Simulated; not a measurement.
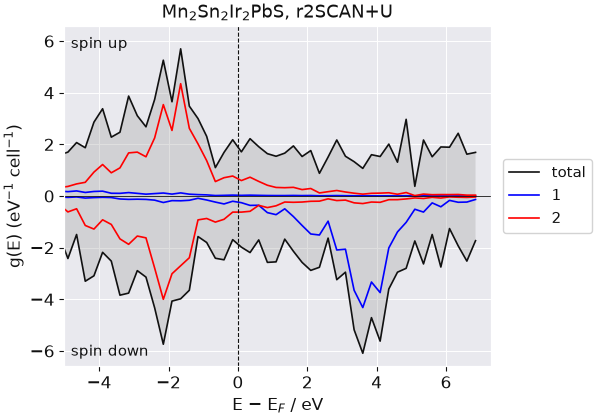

Density of states. Energies are counted from the Fermi level. The partial curves are projected on Löwdin-orthogonalised atomic shells. Spin-down states are drawn negative.

System: Mn2Sn2Ir2PbS (interface cell), 8 atoms in the cell.

DFT with r2SCAN, PAW plane waves, Ueff = 4.83 eV on Mn d, spin-polarised, 4×3×3 k mesh, Fermi-Dirac smearing of 0.013 eV.

The numbered curves are projections. Which is which? The candidates: Ir 5d, Mn 3d.

Answer. 1 is Mn 3d; 2 is Ir 5d.

What is the density of states at the Fermi level?

Answer. It is a metal. The density of states at the Fermi level is about 3.8 per eV and cell (mean within 0.25 eV), or 0.47 per atom.

The atoms aren't at rest in this cell (largest force 6.4 eV/Å), so the relaxed material can differ. Spin-orbit coupling is left out, which matters for Pb and Ir.

The run behind this (8 atoms in its input) took 5.2 min (wall time) on one thread (processor not recorded). The program was a development build.
